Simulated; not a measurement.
# Minibands of MoSe2/WSe2 superlattices, part 3 of 6

Wanted: band edges and complex bands along the stacking of MoSe2/WSe2. The crystals are MoSe2 3R layers and WSe2 3R layers, on a common net of side 3.3 Å (+0.0 % and +0.0 % against typed lattice constants near PBE's). Layer spacings come from each crystal relaxed along the normal on that net, and the joins take the mean spacing. The stacks are then relaxed. The first steps treat the bulk crystals alone.

PBE+D3(BJ) DFT, plane waves, PAW files (the session's first sound run).

So far, gap on path (eV): step 3 (the bulk crystal and its band edges, crystal MoSe2 3R layers) 0.727; step 5 (the bulk crystal and its band edges, crystal WSe2 3R layers) 0.895.

The structure was built from a prototype and need not be the compound's stable phase.

### 6. Relaxing the interfaces, stack MoSe2 3 / WSe2 3, atomic layers of each crystal 3×3

This step: PBE+D3(BJ) DFT, plane waves, PAW files.

System of this step: MoSe2 (3) / WSe2 (3). The cell holds 6 atoms: 4 Se, 1 Mo and 1 W. Cell: a = 3.300 Å, b = 3.300 Å, c = 12.815 Å, α = 97.4°, β = 82.6°, γ = 120.0°. Regions: 0: MoSe2, 3 atoms (2 Se and 1 Mo); 1: WSe2, 3 atoms (2 Se and 1 W). The structure's axis is c.

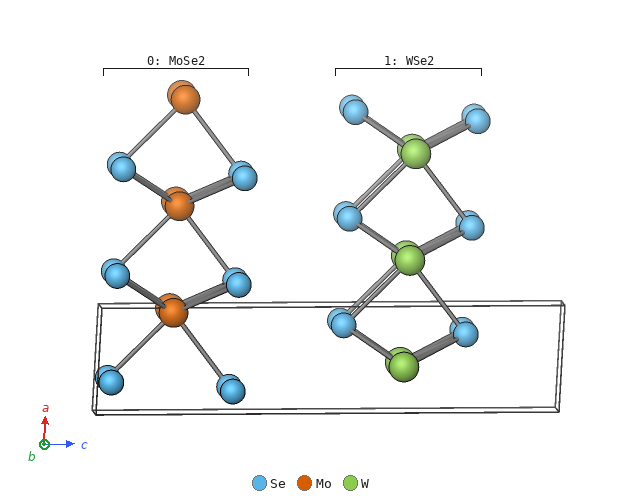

The cell of this step (selenium blue, molybdenum orange, tungsten green). Bonds to atoms that aren't drawn are left out. 3×2×1 cells are drawn.

The stack is relaxed at a fixed cell, since the spacings at the joins were only estimated. The total length stays as laid.

Contents of input.yaml:

```yaml
crystal:
  lattice:
    - [3.3, 0.0, 0.0]
    - [-1.65, 2.8578838325, 0.0]
    - [1.65, -0.9526279442, 12.6723386542]
  atoms:
    - { symbol: Se, position: [0.3333333333, 0.6666666667, 0.0] }
    - { symbol: Mo, position: [-0.0437572565, 0.0437572565, 0.1312717695] }
    - { symbol: Se, position: [0.2457594494, 0.7542405506, 0.2627216519] }
    - { symbol: Se, position: [-0.1663835409, 0.1663835409, 0.4991506227] }
    - { symbol: W, position: [0.4562386764, 0.5437613236, 0.6312839707] }
    - { symbol: Se, position: [-0.2545236764, 0.2545236764, 0.7635710292] }
kpoints:
  mp_grid: { grid: [8, 8, 2] }
scf:
  occupations: { method: fixed }
  max_iter: 120
hamiltonian:
  xc: pbe
  dispersion: d3bj
output:
  eigenvalues: false
  forces: true
relax:
  f_tol: 0.02
  max_steps: 40
```

On the command line:

```
> dft run input.yaml --threads 8 --pin off --max-ram 20480MiB --backend cpu --events-out ev --progress --plain --runs-dir out
```

Numbers of over 12 decimals in the logs are rounded to 6 here.

Log:

```text
Warning: crystal.symmetry: narrowed to the stabiliser of the k-point mesh — unitary ops 6 → 2; excluded 4 operations that carry a point of the 8×8×2 mesh (shift [0, 0, 0]) off the mesh (the run samples exactly the mesh kpoints.mp_grid names, as under crystal.symmetry.detect: false, and its converged state has the mesh's symmetry, not the crystal's; ε∞, the Born charges and the force constants of a linear response (`dielectric:` by the response, `phonons.method: dfpt`) are averaged over those of the crystal's operations that the state keeps within a tolerance, where `mesh_tensors`, `unaveraged_element` or `gamma_mean_max_change_ev_ang2` stands beside them; [rest of the remark cut]
settings of this run that can trade accuracy for cost: output.eigenvalues: false. Do not mix this run's numbers with those of runs without the same settings; the input reference describes each key
[...]
Crystal: 6 atoms, lattice volume = 119.513 Å³
Basis set: ecut = 420 eV, 2359 PW (Γ), exchange–correlation on 48×48×180 points (8 copies of the dense FFT grid, shifted against one another)
Bands: 56, of which v1, the nominal top of the filled ones, is band 46 counted from 1 (45 counted from 0)
Symmetry: 2 space group operations
k-points: 42 of 128 (time reversal used)
[...]
SCF iter   1: F=—  HF=-37223.571542 eV  |F-HF|=—  |Δ(HF+E_count)|=         —  Δρ=4.82e-3  dr2=3.45e-2  ethr=1.77e-3  ⟨swp⟩=4.9  Hψ=7265  notcnv=0  defer=307
[...]
SCF iter   3: F=—  HF=-37223.579330 eV  |F-HF|=—  |Δ(HF+E_count)|=   1.96e-3  Δρ=1.47e-3  dr2=3.32e-3  ethr=7.56e-6  ⟨swp⟩=2.0  Hψ=2876  notcnv=0  defer=294
automatic band count: iteration 3 solves 55 bands in place of 56: the levels show a gap, and the empty bands left out lie too high to hold charge; the band table lists the bands solved (type scf.n_extra_bands for more)
SCF iter   4: F=—  HF=-37223.579949 eV  |F-HF|=—  |Δ(HF+E_count)|=   6.20e-4  Δρ=2.19e-4  dr2=1.31e-4  ethr=3.61e-6  ⟨swp⟩=2.0  Hψ=2908  notcnv=0  defer=294
[...]
SCF iter   6: F=-37223.579933 eV  HF=-37223.579935 eV  |F-HF|=2.17e-6  |Δ(HF+E_count)|=   4.02e-7  Δρ=3.95e-5  dr2=4.33e-6  ethr=1.09e-8  ⟨swp⟩=4.1  Hψ=8188  notcnv=0
SCF 1 converged in 6 iterations: F = -37223.579933 eV  dr2 = 4.33e-6
[...]
relax step   1: F+E_penalty+E_count = -37223.57993257 eV  Δ(F+E_penalty+E_count) = +0.000e0 eV  max|allowed force component| = 5.514e-3 eV/Å  Δτ_max = 0.0000 Å  (6 SCF iters, dr2 threshold 1.00e-5 eV, accepted)
[...]
SCF iter   4: F=-37223.579936 eV  HF=-37223.579936 eV  |F-HF|=2.79e-8  |Δ(HF+E_count)|=   2.65e-7  Δρ=3.65e-6  dr2=3.73e-8  ethr=1.09e-10  ⟨swp⟩=3.0  Hψ=8241  notcnv=0
SCF 2 converged in 4 iterations: F = -37223.579936 eV  dr2 = 3.73e-8
relax step   2: F+E_penalty+E_count = -37223.57993557 eV  Δ(F+E_penalty+E_count) = -2.996e-6 eV  max|allowed force component| = 5.100e-3 eV/Å  Δτ_max = 0.0000 Å  (4 SCF iters, accepted)
SCF converged after 4 iterations
Free energy (F): -37223.579936 eV
[...]
Internal energy: -37223.579936 eV  (E = F + TS)
E sigma→0 (E₀):  -37223.579936 eV
Fermi energy:    13.080164 eV
[...]
--- Forces (eV/Å), atoms counted from 1 ---
  atom   1  Se     0.00025200    -0.00014549     0.00263276
  atom   2  Mo     0.00018957    -0.00010945    -0.00181630
  atom   3  Se    -0.00045368     0.00026193    -0.00478669
  atom   4  Se     0.00027817    -0.00016060    -0.00235095
  atom   5  W      0.00015488    -0.00008942     0.00121210
  atom   6  Se    -0.00042093     0.00024303     0.00509868
  max |Σ_I F_I| component: 1.04e-5 eV/Å
--- Relaxed structure (2 steps of the walk, 2 accepted, 0 SCFs on fresh bases) ---
  F+E_penalty+E_count = -37223.57993557 eV   max|allowed force component| = 5.100e-3 eV/Å
  atoms:
    - { symbol: Se, position: [0.333333, 0.666667, 0] }
    - { symbol: Mo, position: [-0.043757, 0.043757, 0.1312717695] }
    - { symbol: Se, position: [0.245759, 0.754241, 0.2627216519] }
    - { symbol: Se, position: [-0.166384, 0.166384, 0.4991506227] }
    - { symbol: W, position: [0.456239, 0.543761, 0.6312839707] }
    - { symbol: Se, position: [-0.2545236764, 0.254524, 0.763571] }
[...]
```

Elapsed: 3.3 s, on 8 threads of Arm Neoverse V2, shared host; peak memory 0.67 GiB.

Hardly anything moved in the relaxation; the energy changed by under 0.2 meV an atom.

Numbers from this step:

```yaml
free_energy: -37223.5799 eV
fermi_energy: 13.08 eV
```

The largest force component on a free atom ends at 0.0051 eV/Å.

### 7. Band edges of the superlattice, atomic layers of each crystal 3×3

This step: PBE DFT, plane waves, PAW files.

The band edges of this cell are searched, off the mesh as well. The next step's energy window follows from its gap.

input.yaml: that of step 6 with these lines changed.

```diff
@@ -14,2 +14,3 @@
   mp_grid: { grid: [8, 8, 2] }
+  band_path: { path: [VBM, CBM], npoints: 24 }
 scf:
@@ -19,8 +20,7 @@
   xc: pbe
-  dispersion: d3bj
 output:
-  eigenvalues: false
-  forces: true
-relax:
-  f_tol: 0.02
-  max_steps: 40
+  eigenvalues: true
+  write_potential: true
+  write_density: true
+  volumetric_format: npy
+  elf: true
```

Log:

```text
[...]
Crystal: 6 atoms, lattice volume = 119.513 Å³
Basis set: ecut = 420 eV, 2359 PW (Γ)
Bands: 56, of which v1, the nominal top of the filled ones, is band 46 counted from 1 (45 counted from 0)
Symmetry: 2 space group operations
k-points: 42 of 128 (time reversal used)
[...]
SCF iter   1: F=—  HF=-37220.724876 eV  |F-HF|=—  |Δ(HF+E_count)|=         —  Δρ=4.82e-3  dr2=3.46e-2  ethr=1.77e-3  ⟨swp⟩=4.9  Hψ=7388  notcnv=0  defer=297
[...]
SCF iter   8: F=-37220.733264 eV  HF=-37220.733264 eV  |F-HF|=1.72e-8  |Δ(HF+E_count)|=   8.84e-8  Δρ=6.05e-6  dr2=7.48e-8  ethr=1.09e-10  ⟨swp⟩=7.8  Hψ=9301  notcnv=0
SCF 1 converged in 8 iterations: F = -37220.733264 eV  dr2 = 7.48e-8
[...]
SCF converged after 8 iterations
Free energy (F): -37220.733264 eV
[...]
Internal energy: -37220.733264 eV  (E = F + TS)
E sigma→0 (E₀):  -37220.733264 eV
Fermi energy:    13.080160 eV
[...]
--- Band table (eV; the first three rows and the last of 42) ---
  k-point 0: bands = [... 42 lower, 11.4866, 11.8674, 12.2875, 13.0802, 15.3587, 15.3587, 15.5612, 15.5612, ... 6 higher]
  k-point 1: bands = [... 42 lower, 11.4811, 11.4811, 12.8364, 12.9543, 15.3666, 15.3666, 15.5371, 15.5371, ... 6 higher]
  k-point 2: bands = [... 42 lower, 11.3403, 11.8774, 12.3436, 12.6632, 14.8938, 15.0234, 15.2742, 15.3688, ... 6 higher]
  k-point 41: bands = [... 42 lower, 11.7080, 11.7559, 11.8097, 11.8431, 14.4524, 14.8770, 15.1280, 15.4910, ... 6 higher]
```

The job ended after 20 s (8 threads; peak memory 0.84 GiB).

This step gave:

- free energy: -37220.7333 eV
- gap on the k-mesh: 0.8950 eV
- gap on path: 0.7925 eV, by band count; negative where bands overlap
- edge places on path: 0, 0.7140 1/A along the path

The electronic bands at the labelled points (eV, zero at the Fermi level (highest filled level under fixed occupations); v1 is the highest filled band, c1 the lowest empty one):

| point | v4 | v3 | v2 | v1 | c1 | c2 | c3 | c4 |
| --- | --- | --- | --- | --- | --- | --- | --- | --- |
| VBM | -1.59 | -1.21 | -0.79 | 0.00 | 2.28 | 2.28 | 2.48 | 2.48 |
| CBM | -1.87 | -1.60 | -1.25 | -1.11 | 0.79 | 1.51 | 1.83 | 1.90 |

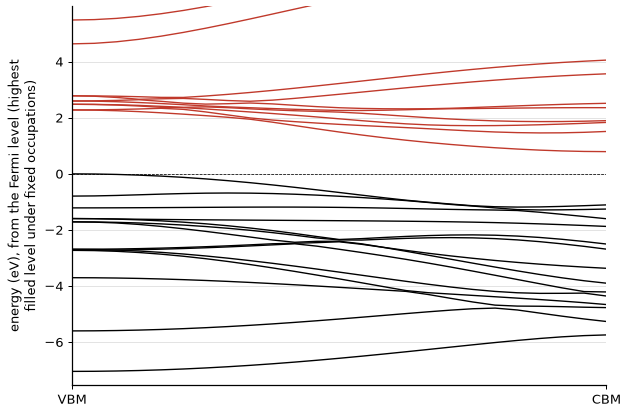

Electronic bands along the path; lines of filled and empty bands in two colours.

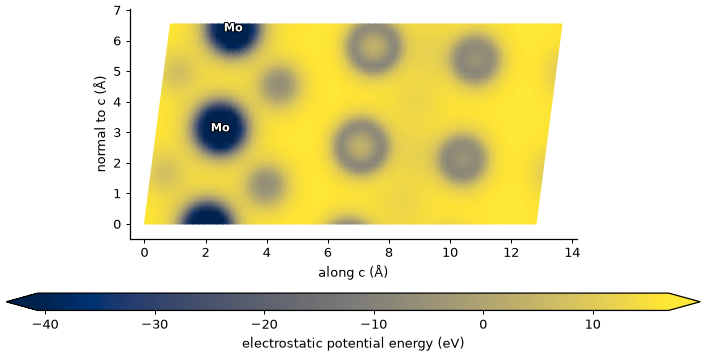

Electrostatic potential energy in the ca plane at fractional y = 0.044, with atoms of Mo within 0.2 Å of it. With pseudopotentials it is smooth inside the atoms' cores, unlike the true potential.

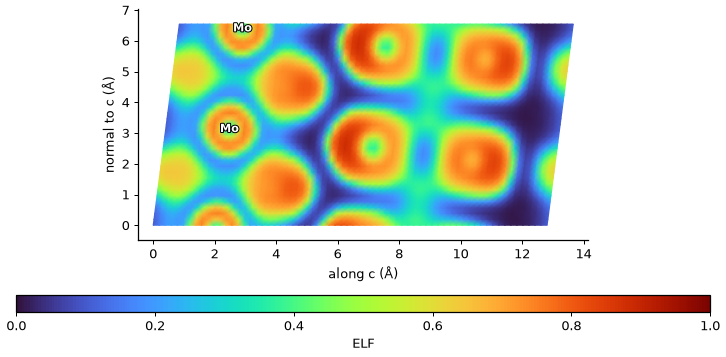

ELF in the ca plane at fractional y = 0.044, with atoms of Mo within 0.2 Å of it. It is the smooth field of the valence electrons, not physical close to the nuclei.

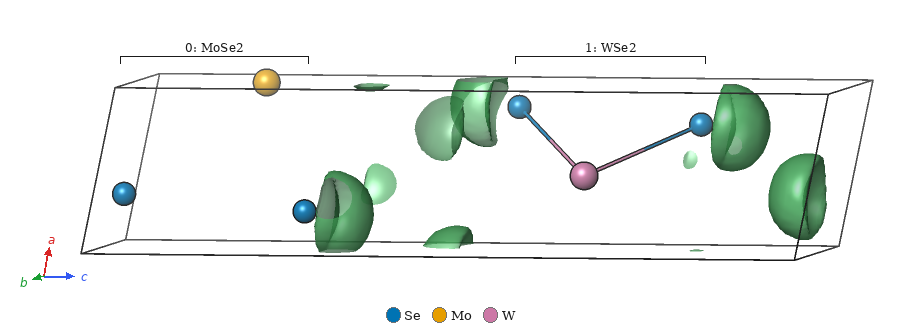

Surface of ELF = 0.81. Bonds to atoms that aren't drawn are left out.

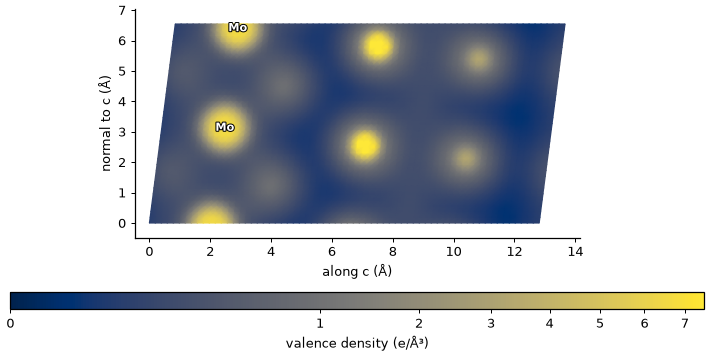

Valence density in the ca plane at fractional y = 0.044, with atoms of Mo within 0.2 Å of it. It is the smooth field of the valence electrons, not physical close to the nuclei. The colour scale is stretched toward low values.

The searched edges give 0.793 eV, under the 0.895 eV of the mesh, which misses an edge.

### 8. Minibands and complex bands along the stacking, atomic layers of each crystal 3×3, gap between the searched band edges 0.792513 eV

This step: PBE DFT, plane waves, PAW files; complex bands by layer matching along the plane's normal.

The whole cell is now the period, so open channels are minibands and Im kz is the decay through the stack.

input.yaml: that of step 7 with these lines changed.

```diff
@@ -14,3 +14,2 @@
   mp_grid: { grid: [8, 8, 2] }
-  band_path: { path: [VBM, CBM], npoints: 24 }
 scf:
@@ -22,5 +21,6 @@
   eigenvalues: true
-  write_potential: true
-  write_density: true
-  volumetric_format: npy
-  elf: true
+  transmission:
+    leads: [[0, 0]]
+    kpoints: [[0.0, 0.0], [0.1875, -0.375]]
+    e_range: [-1.5, 2.29]
+    de: 0.05
```

Log:

```text
[...]
Crystal: 6 atoms, lattice volume = 119.513 Å³
Basis set: ecut = 420 eV, 2359 PW (Γ)
Bands: 56, of which v1, the nominal top of the filled ones, is band 46 counted from 1 (45 counted from 0)
Symmetry: 2 space group operations
k-points: 42 of 128 (time reversal used)
[...]
SCF iter   1: F=—  HF=-37220.724876 eV  |F-HF|=—  |Δ(HF+E_count)|=         —  Δρ=4.82e-3  dr2=3.46e-2  ethr=1.77e-3  ⟨swp⟩=4.9  Hψ=7388  notcnv=0  defer=297
[...]
SCF iter   8: F=-37220.733264 eV  HF=-37220.733264 eV  |F-HF|=1.72e-8  |Δ(HF+E_count)|=   8.84e-8  Δρ=6.05e-6  dr2=7.48e-8  ethr=1.09e-10  ⟨swp⟩=7.8  Hψ=9301  notcnv=0
SCF 1 converged in 8 iterations: F = -37220.733264 eV  dr2 = 7.48e-8
[...]
transmission: 20 of 40 steps passed
transmission: 40 of 40 steps passed
SCF converged after 8 iterations
Free energy (F): -37220.733264 eV
[...]
Internal energy: -37220.733264 eV  (E = F + TS)
E sigma→0 (E₀):  -37220.733264 eV
Fermi energy:    13.080160 eV
[...]
--- Band table (eV; the first three rows and the last of 42) ---
  k-point 0: bands = [... 42 lower, 11.4866, 11.8674, 12.2875, 13.0802, 15.3587, 15.3587, 15.5612, 15.5612, ... 6 higher]
  k-point 1: bands = [... 42 lower, 11.4811, 11.4811, 12.8364, 12.9543, 15.3666, 15.3666, 15.5371, 15.5371, ... 6 higher]
  k-point 2: bands = [... 42 lower, 11.3403, 11.8774, 12.3436, 12.6632, 14.8938, 15.0234, 15.2742, 15.3688, ... 6 higher]
  k-point 41: bands = [... 42 lower, 11.7080, 11.7559, 11.8097, 11.8431, 14.4524, 14.8770, 15.1280, 15.4910, ... 6 higher]
--- Transmission ---
  basis      : 85 plane waves across, 20 finite elements along
  points     : 2, as listed
  energies   : 76 from -1.500000 to 2.250000 eV about the Fermi level, 0.050000 eV apart; the leads are filled to 0.447498 eV, and channels, transmission and decay are at 0.450000 eV
  crystal 0  : Se4Mo1W1, at the sites [0, 0], period 12.6723 Å: whole cells are its period
    offset         : up to 0.0000 Å between an atom of the period and one for which it stands
    channels       : 0.000000e0 a spin
    conductance    : none, the energies end too early or step too widely for 300 K: set another output.transmission.e_range or a lower de, or, where they end at an eighth of basis.ecutwfc, a higher one
    slowest decay  : 0.1816 /Å at (0.1875, -0.3750)
```

Wall time 4.9 s (8 threads); peak memory 0.66 GiB.

Numbers from this step:

| Quantity | Value |
| --- | --- |
| decay constant at the filling level, zone centre | 0.5113 Å⁻¹ |
| decay constant at the filling level, slowest listed point | 0.1816 Å⁻¹ |

Lower lead, k parallel (0, 0); values up to 1.422 1/Å, a degenerate pair printed once or twice; energies at which all values exceed this have no row. Table of Im kz of the slowest decaying states by energy, zero at the highest filled level on the SCF mesh:

| energy (eV) | decay 1 (Å⁻¹) | decay 2 (Å⁻¹) | decay 3 (Å⁻¹) | decay 4 (Å⁻¹) |
| --- | --- | --- | --- | --- |
| -1.500 | 0.388 | 0.388 | 0.978 | 1.08 |
| -1.000 | 0.0428 | 0.621 | 0.621 | 0.944 |
| -0.500 | 0.684 | 0.907 | 0.908 | - |
| 0.000 | 7.0e-4 | 0.702 | 0.764 | 0.864 |
| 0.500 | 0.491 | 0.580 | 0.695 | 0.812 |
| 1.000 | 0.565 | 0.670 | 0.744 | 1.31 |
| 1.500 | 0.424 | 0.636 | 0.726 | 1.26 |
| 2.000 | 0.389 | 0.513 | 0.761 | 1.21 |

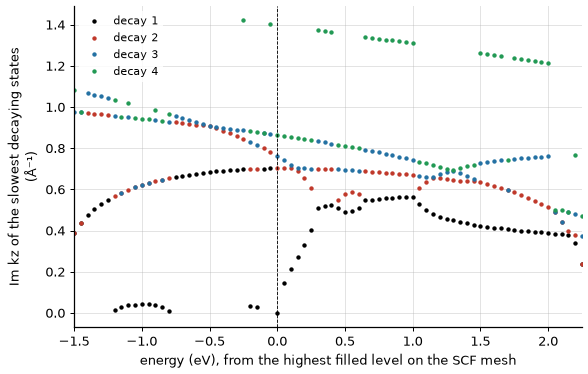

Im kz of the slowest decaying states against energy.

Lower lead, k parallel (0.1875, -0.375); values up to 1.422 1/Å, a degenerate pair printed once or twice; energies at which all values exceed this have no row. The Im kz of the slowest decaying states by energy, zero at the highest filled level on the SCF mesh:

| energy (eV) | decay 1 (Å⁻¹) | decay 2 (Å⁻¹) | decay 3 (Å⁻¹) | decay 4 (Å⁻¹) |
| --- | --- | --- | --- | --- |
| -1.5000 | 0.129 | 0.390 | 0.435 | 0.854 |
| -1.2500 | 0.225 | 0.318 | 1.03 | 1.03 |
| -1.0000 | 0.196 | 0.320 | 0.383 | 1.05 |
| -0.7500 | 0.240 | 0.404 | 1.05 | 1.05 |
| -0.5000 | 0.251 | 0.431 | 0.438 | 1.05 |
| -0.2500 | 0.250 | 0.442 | 0.469 | 1.04 |
| 0.0000 | 0.239 | 0.452 | 0.492 | 1.04 |
| 0.2500 | 0.214 | 0.461 | 0.514 | 1.03 |
| 0.5000 | 0.170 | 0.470 | 0.541 | 1.03 |
| 0.7500 | 0.0704 | 0.485 | 0.595 | 1.08 |
| 1.0000 | 0.527 | 0.634 | 0.882 | 1.00 |
| 1.2500 | 0.00882 | 0.459 | 0.582 | 0.864 |
| 1.5000 | 0.282 | 0.435 | 0.891 | 1.39 |
| 1.7500 | 0.286 | 0.326 | 0.883 | - |
| 2.0000 | 0.141 | 0.328 | 0.869 | - |
| 2.2500 | 0.130 | 0.177 | 0.353 | 0.852 |

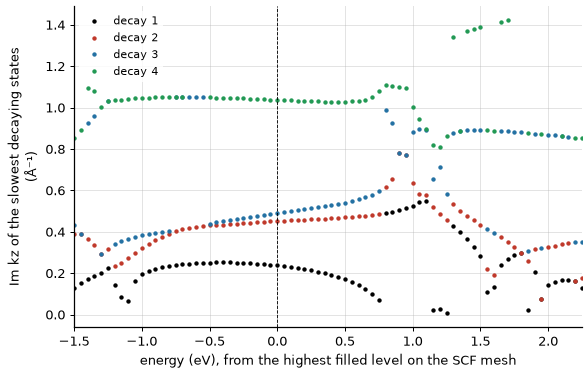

Im kz of the slowest decaying states, plotted against energy.

At the listed wavevectors the last open channel is at -0.05 eV and the next at +0.80 eV on the grid. At +0.45 eV, the grid energy nearest the filling level (the middle of the gap on the SCF mesh), the slowest state at the listed wavevectors decays with κ = 0.182 Å⁻¹, its amplitude falling by e over 5.5 Å.

(Part 3 of 6 ends here.)

[Logs are printed without paths, hosts, clocks, repeated set-up lines and the standing remarks that a program may print on its own settings, such as how far it seeks lower states.]

[Hosts, paths, dates, database ids (printed as entryN), source tags and the programs' standing remarks are cut or masked in the printed files.]
